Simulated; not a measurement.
## Electronic structure of CH$_{8}$GeN$_{2}$OS (SMILES C[S][Ge]([NH2])([NH2])[OH]) in real space

The calculation's input:

```
crystal:
  periodic: [false, false, false]
  atoms:
    - { symbol: C, position_ang: [-0.8471, -0.5123, 2.0285] }
    - { symbol: S, position_ang: [0.64, -1.0748, 1.2596] }
    - { symbol: Ge, position_ang: [0.3074, 0.0403, -0.6609] }
    - { symbol: "N", position_ang: [1.7602, -0.4225, -1.8509] }
    - { symbol: "N", position_ang: [0.4173, 1.8684, -0.3514] }
    - { symbol: O, position_ang: [-1.2517, -0.3664, -1.3491] }
    - { symbol: H, position_ang: [-0.8311, 0.6375, 2.1353] }
    - { symbol: H, position_ang: [-1.7299, -0.7375, 1.388] }
    - { symbol: H, position_ang: [-1.0035, -0.9084, 3.0628] }
    - { symbol: H, position_ang: [1.584, -1.4552, -2.0047] }
    - { symbol: H, position_ang: [1.4618, 0.0551, -2.7244] }
    - { symbol: H, position_ang: [-0.4306, 2.1392, 0.2088] }
    - { symbol: H, position_ang: [1.1722, 2.065, 0.2945] }
    - { symbol: H, position_ang: [-1.2619, -1.3576, -1.4073] }
basis:
  gaussian: { orbitals: def2-mTZVP }
hamiltonian:
  xc: hf
relax:
  f_tol: 0.015
  max_steps: 40
output:
  orbitals: {}
```

Command:

```sh
dft run input.yaml --threads 2 --pin off --max-ram 3072MiB --backend cpu --events-out ev --progress --plain --runs-dir out
```

The fields are those of the relaxed geometry.

Level of theory: RHF/def2-mTZVP.

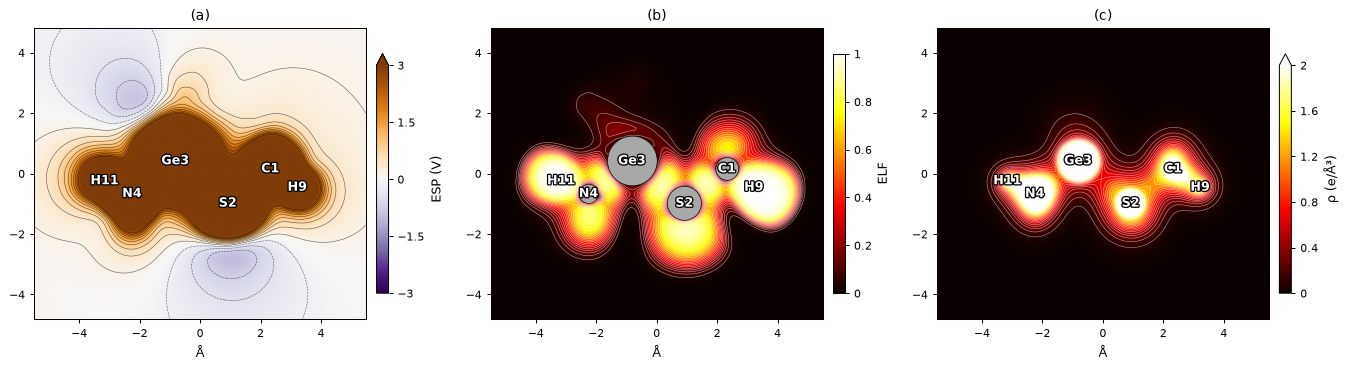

Figure 1. (a) molecular electrostatic potential; (b) electron localisation function; (c) total electron density on the plane of atoms Ge3, N4 and H11. Grey discs cover the atomic cores in the ELF map.

Q: Interpret the plot.

A:
- Atoms in the plane: C, S, Ge, N and H.
- Ge–N (1.81 Å): ρ at the midpoint is about 1 e/Å³; the ELF peaks at about 0.90 in the valence shell of N, 0.7 Å from its nucleus, and is about 0.50 at the midpoint.
- C–S (1.83 Å): ρ is about 1.2 e/Å³ halfway; the ELF peaks at about 0.95 between the atoms, as expected for a shared electron pair.
- Ge–S (2.23 Å): ρ is about 0.78 e/Å³ halfway; the ELF peaks at about 0.90 in the valence shell of S, 0.9 Å from its nucleus, and is about 0.85 at the midpoint.
- N–H (1.00 Å): ρ is about 2.9 e/Å³ halfway; the ELF climbs to about 1 towards the hydrogen, as it does in any bond to H (a covalent bond by its length).
- C–H (1.08 Å): ρ at the midpoint is about 2.1 e/Å³; the ELF climbs to about 1 towards the hydrogen (an ordinary covalent bond to hydrogen).
- The ELF also peaks beside S2, away from the bonds: lone-pair regions.
- In this plane, outside the dense part of the molecule, the potential is most negative (−1.0 V) near S2.

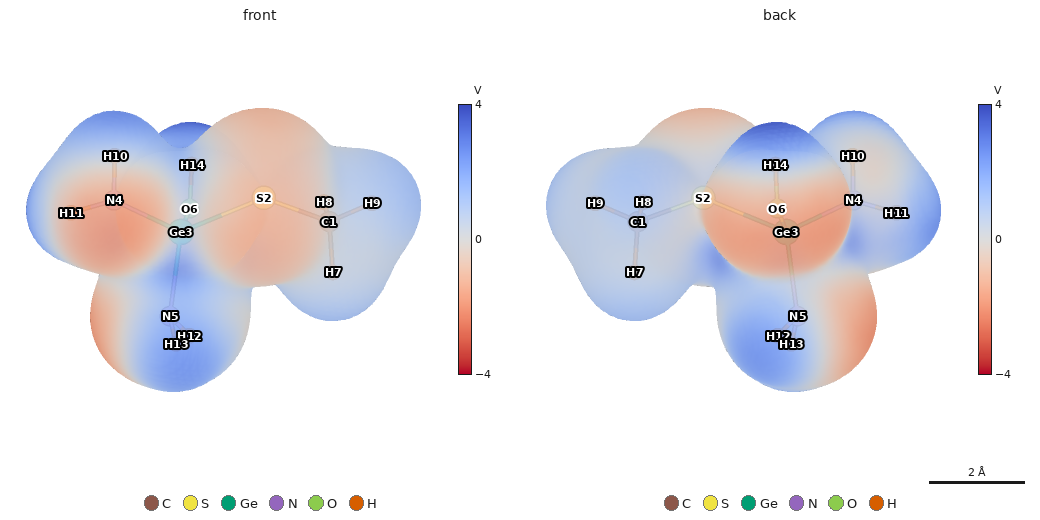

Figure 2. The molecular electrostatic potential painted on the density surface at 0.004 e/bohr³, seen from the front and from behind; red is negative and blue positive.

Q: Describe the electrostatic potential map.

A: The most negative region (about −1.9 V) lies over N4, N5 and O6, the most positive (about +3.4 V) over H14.

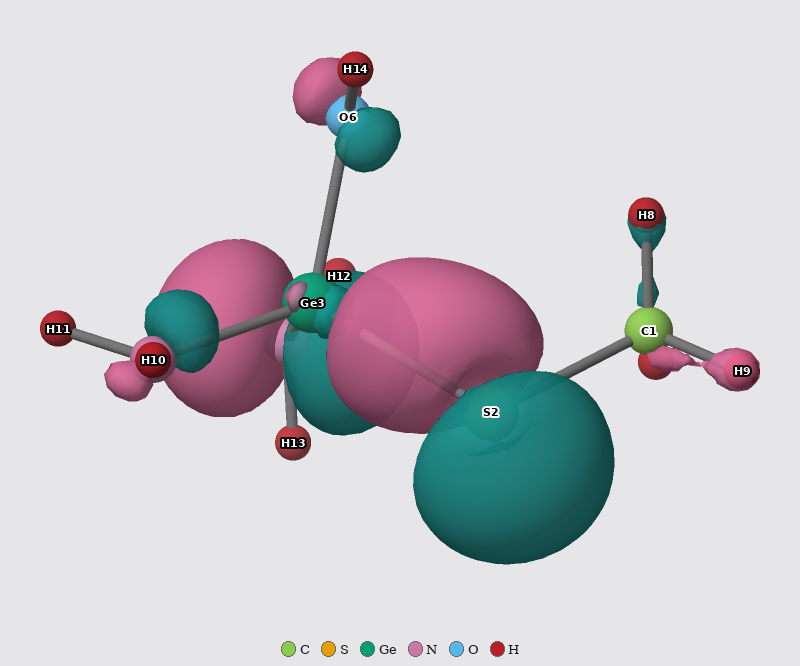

Figure 3. The HOMO−1 at ±0.15 Å⁻³ᐟ² (teal and pink are the two phases), seen from one side.

Q: Describe this orbital and give its energy.

A: By Hirshfeld shares it lies mainly on S2 (about 40 %), N5 (about 30 %) and Ge3 (about 10 %); largely a combination of lone pairs on S2 and N5. Its energy is −10.59 eV.

Cost: the run behind this (14 atoms in its input) took 78 s of wall time on 2 threads of Arm Neoverse V1, with a peak memory of 0.5 GiB. The host was shared with other jobs. The program was a development build.
